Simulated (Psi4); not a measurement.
# Single-point calculation, with input and output: GeH3

GeH3, multiplicity 2, computed with MP2/cc-pVDZ, UHF, ZORA (Psi4 1.11).

The geometry comes from this level: PBE0-D4/def2-TZVP (4 decimals).

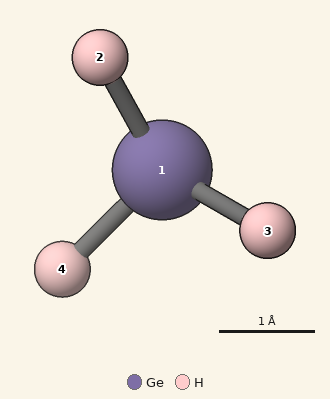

*The structure as given in the input (ball-and-stick view, seen at a tilt; atoms are numbered from 1 in the order of the input). Sticks mark near contacts.*

Key numbers

- outcome: converged
- total energy: −2108.273564 hartree
- SCF energy: −2108.163227 hartree
- MP2 energy: −2108.273564 hartree
- correlation energy: −0.110337 hartree
- basis functions: 42
- ⟨S²⟩: 0.754
- hardware: 1 thread of AMD EPYC (Zen 5), 192 GiB of memory available, shared host
- wall time: 11 s
- peak memory: 0.58 GiB

Notes

Settings chosen away from the usual ones: print set to 2; cachelevel set to 0; soscf set to true.

Input (geh3.py)
```python
import psi4
from rdkit import Chem

psi4.set_memory('1600 MB')
psi4.set_num_threads(1)
psi4.set_output_file('output.dat', False)

rd = Chem.SDMolSupplier('geh3.sdf', removeHs=False, sanitize=False)[0]
xyz = rd.GetConformer().GetPositions()
atoms = '\n'.join(f'{a.GetSymbol()} {x:.4f} {y:.4f} {z:.4f}' for a, (x, y, z) in zip(rd.GetAtoms(), xyz))
geom = psi4.geometry('0 2\n' + atoms + '')

psi4.set_options({
    'reference': 'uhf',
    'scf_type': 'cd',
    'freeze_core': True,
    'mp2_type': 'df',
    'print': 2,
    'cachelevel': 0,
    'soscf': True,
    'relativistic': 'zora',
})

result, w = psi4.energy('mp2/cc-pVDZ', molecule=geom, return_wfn=True)
print('E =', round(result, 9))
```

File geh3.sdf
```

     RDKit          3D

  4  3  0  0  0  0  0  0  0  0999 V2000
    0.2146   -0.1259   -0.2494 Ge  0  0  0  0  0  3  0  0  0  0  0  0
    1.0550    0.1096    1.0183 H   0  0  0  0  0  0  0  0  0  0  0  0
   -0.8828   -1.1759   -0.0001 H   0  0  0  0  0  0  0  0  0  0  0  0
   -0.3868    1.1922   -0.7688 H   0  0  0  0  0  0  0  0  0  0  0  0
  2  1  1  0
  3  1  1  0
  4  1  1  0
M  RAD  1   1   2
M  END
$$$$
```

Run as:
```bash
python geh3.py
```

Output
```
Psi4 1.11 release

Relativistic analytic gradients are not implemented yet, re-routing to finite differences.

   => Loading Basis Set <=

    Name: CC-PVDZ
    Role: ORBITAL
    Keyword: BASIS

         ---------------------------------------------------------
                                   SCF
                              UHF Reference
                        1 Threads,   1525 MiB Core
         ---------------------------------------------------------

  ==> Geometry <==

    Molecular point group: c1
    Full point group: C1

    Geometry (in Angstrom), charge = 0, multiplicity = 2:

       Center              X                  Y                   Z               Mass
    ------------   -----------------  -----------------  -----------------  -----------------
         GE           0.011243367480    -0.006596178778    -0.013066616260    73.921177761000
         H            0.851643367480     0.228903821222     1.254633383740     1.007825032230
         H           -1.086156632520    -1.056596178778     0.236233383740     1.007825032230
         H           -0.590156632520     1.311503821222    -0.532466616260     1.007825032230

  Running in c1 symmetry.

  Rotational constants: A =      4.33544  B =      4.33525  C =      2.59543 [cm^-1]
  Rotational constants: A = 129973.11972  B = 129967.64941  C =  77809.04511 [MHz]
  Nuclear repulsion =   33.632092845179443

  Charge       = 0
  Multiplicity = 2
  Electrons    = 35
  Nalpha       = 18
  Nbeta        = 17

  ==> Algorithm <==

  SCF Algorithm Type is CD.
  DIIS enabled.
  MOM disabled.
  Fractional occupation disabled.
  Guess Type is SAD.
  Energy threshold   = 1.00e-08
  Density threshold  = 1.00e-08
  Integral threshold = 1.00e-12

  ==> Primary Basis <==

  -AO BASIS SET INFORMATION:
    Name                   = CC-PVDZ
    Blend                  = CC-PVDZ
    Total number of shells = 20
    Number of primitives   = 105
    Number of AO           = 44
    Number of SO           = 42
    Maximum AM             = 2
    Spherical Harmonics    = TRUE

  -Contraction Scheme:
    Atom   Type   All Primitives // Shells:
   ------ ------ --------------------------
       1    GE     53s 31p 6d // 5s 4p 2d
       2     H     4s 1p // 2s 1p
       3     H     4s 1p // 2s 1p
       4     H     4s 1p // 2s 1p

  ==> Integral Setup <==

  ==> CDJK: Cholesky-decomposed J/K Matrices <==

    J tasked:                     Yes
    K tasked:                     Yes
    wK tasked:                     No
    Integrals threads:              1
    Memory [MiB]:                1144
    Algorithm:                   Core
    Integral Cache:              NONE
    Schwarz Cutoff:             1E-12
    Cholesky tolerance:      1.00E-04
    No. Cholesky vectors:         200

 OEINTS: Using relativistic (ZORA) kinetic integrals.

        ____  ____  ___  ___
       /_  / / __ \/ _ \/ _ |
        / /_/ /_/ / , _/ __ |
       /___/\____/_/|_/_/ |_|
      ========================

  ==> ZORA Details <==
    Total number of grid points: 967202
    Total number of batches: 6365
    Using 1 thread(s)

  Minimum eigenvalue in the overlap matrix is 2.0838886079E-02.
  Reciprocal condition number of the overlap matrix is 5.8997771492E-03.
    Using symmetric orthogonalization.

  ==> Pre-Iterations <==

  SCF Guess: Superposition of Atomic Densities via on-the-fly atomic UHF (no occupation information).

   -------------------------
    Irrep   Nso     Nmo
   -------------------------
     A         42      42
   -------------------------
    Total      42      42
   -------------------------

  ==> Iterations <==

                        Total Energy        Delta E     RMS |[F,P]|

   @UHF iter SAD: -2103.73988846890506   -2.10374e+03   0.00000e+00
   @UHF iter   1: -2107.60173757303028   -3.86185e+00   2.37531e-02 DIIS/ADIIS
   @UHF iter   2: -2108.12584995778661   -5.24112e-01   7.41174e-03 DIIS/ADIIS
   @UHF iter   3: -2108.16167338253217   -3.58234e-02   7.16895e-04 SOSCF, nmicro=5
   @UHF iter   4: -2108.16322626248711   -1.55288e-03   1.45484e-05 SOSCF, nmicro=5
   @UHF iter   5: -2108.16322710967916   -8.47192e-07   4.33771e-07 SOSCF, nmicro=5
   @UHF iter   6: -2108.16322711003113   -3.51974e-10   1.38139e-08 SOSCF, nmicro=5
   @UHF iter   7: -2108.16322711003204   -9.09495e-13   5.05514e-10 SOSCF, nmicro=conv
  Energy and wave function converged.

  ==> Post-Iterations <==

   @Spin Contamination Metric:   3.904073013E-03
   @S^2 Expected:                7.500000000E-01
   @S^2 Observed:                7.539040730E-01
   @S   Expected:                5.000000000E-01
   @S   Observed:                5.000000000E-01

    Orbital Energies [Eh]
    ---------------------

    Alpha Occupied:

       1A   -416.486949     2A    -53.676904     3A    -46.957170
       4A    -46.954503     5A    -46.954452     6A     -7.422353
       7A     -5.270733     8A     -5.264082     9A     -5.264028
      10A     -1.645465    11A     -1.645031    12A     -1.644963
      13A     -1.640849    14A     -1.640836    15A     -0.744788
      16A     -0.478212    17A     -0.478208    18A     -0.329041

    Alpha Virtual:

      19A      0.161899    20A      0.161920    21A      0.167822
      22A      0.378596    23A      0.405430    24A      0.405441
      25A      0.432559    26A      0.524775    27A      0.524805
      28A      0.624686    29A      0.624755    30A      0.646567
      31A      0.777853    32A      1.100723    33A      1.100770
      34A      1.470079    35A      1.587752    36A      1.587757
      37A      1.717246    38A      1.870649    39A      1.870659
      40A      2.025531    41A      2.190230    42A      2.190296

    Beta Occupied:

       1A   -416.484836     2A    -53.675538     3A    -46.953958
       4A    -46.953910     5A    -46.953109     6A     -7.417144
       7A     -5.262815     8A     -5.262761     9A     -5.258732
      10A     -1.642360    11A     -1.642345    12A     -1.639901
      13A     -1.638333    14A     -1.638267    15A     -0.693598
      16A     -0.466878    17A     -0.466875

    Beta Virtual:

      18A      0.039375    19A      0.182558    20A      0.184753
      21A      0.184792    22A      0.412377    23A      0.412386
      24A      0.412486    25A      0.499676    26A      0.563549
      27A      0.563562    28A      0.646465    29A      0.646490
      30A      0.675423    31A      0.807643    32A      1.111402
      33A      1.111449    34A      1.472163    35A      1.597413
      36A      1.597419    37A      1.722629    38A      1.876636
      39A      1.876647    40A      2.029659    41A      2.196400
      42A      2.196448

    Final Occupation by Irrep:
              A
    DOCC [    17 ]
    SOCC [     1 ]
    NA   [    18 ]
    NB   [    17 ]

  @UHF Final Energy: -2108.16322711003204

   => Energetics <=

    Nuclear Repulsion Energy =             33.6320928451794430
    One-Electron Energy =               -2995.0407136514882041
    Two-Electron Energy =                 853.2453936962765511
    Total Energy =                      -2108.1632271100320395

  UHF NO Occupations:
  HONO-2 :   16  A 1.9998324
  HONO-1 :   17  A 1.9984103
  HONO-0 :   18  A 1.0000000
  LUNO+0 :   19  A 0.0015897
  LUNO+1 :   20  A 0.0001676
  LUNO+2 :   21  A 0.0001674
  LUNO+3 :   22  A 0.0000111

Computation Completed

Properties will be evaluated at   0.000000,   0.000000,   0.000000 [a0]

Properties computed using the SCF density matrix

 Multipole Moments:

 ------------------------------------------------------------------------------------
     Multipole            Electronic (a.u.)      Nuclear  (a.u.)        Total (a.u.)
 ------------------------------------------------------------------------------------

 L = 1.  Multiply by 2.5417464519 to convert [e a0] to [Debye]
 Dipole X            :          0.9168101           -0.8784999            0.0383102
 Dipole Y            :         -0.5379056            0.5153921           -0.0225135
 Dipole Z            :         -1.0655293            1.0209594           -0.0445699
 Magnitude           :                                                    0.0629366

 ------------------------------------------------------------------------------------

	total time  =         10 seconds =       0.17 minutes

  //>>>>>>>>>>>>>>>>>>>>>>>>>>>>>>>>>>>//
  //               DFMP2               //
  //<<<<<<<<<<<<<<<<<<<<<<<<<<<<<<<<<<<//

   => Loading Basis Set <=

    Name: (CC-PVDZ AUX)
    Role: RIFIT
    Keyword: DF_BASIS_MP2

	 --------------------------------------------------------
	                          DF-MP2
	      2nd-Order Density-Fitted Moller-Plesset Theory
	              UMP2 Wavefunction,   1 Threads

	 --------------------------------------------------------

	 --------------------------------------------------------
	                 NBF =    42, NAUX =   156
	 --------------------------------------------------------
	   CLASS    FOCC     OCC    AOCC    AVIR     VIR    FVIR
	   ALPHA       9      18       9      24      24       0
	    BETA       9      17       8      25      25       0
	 --------------------------------------------------------

	-----------------------------------------------------------
	 ==================> DF-MP2 Energies <====================
	-----------------------------------------------------------
	 Reference Energy          =   -2108.1632271100320395 [Eh]
	 Singles Energy            =      -0.0000000000000000 [Eh]
	 Same-Spin Energy          =      -0.0193542342347502 [Eh]
	 Opposite-Spin Energy      =      -0.0909826890197407 [Eh]
	 Correlation Energy        =      -0.1103369232544909 [Eh]
	 Total Energy              =   -2108.2735640332866751 [Eh]
	-----------------------------------------------------------
	 ================> DF-SCS-MP2 Energies <==================
	-----------------------------------------------------------
	 SCS Same-Spin Scale       =       0.3333333333333333 [-]
	 SCS Opposite-Spin Scale   =       1.2000000000000000 [-]
	 SCS Same-Spin Energy      =      -0.0064514114115834 [Eh]
	 SCS Opposite-Spin Energy  =      -0.1091792268236889 [Eh]
	 SCS Correlation Energy    =      -0.1156306382352723 [Eh]
	 SCS Total Energy          =   -2108.2788577482674555 [Eh]
	-----------------------------------------------------------

	total time  =          0 seconds =       0.00 minutes
```
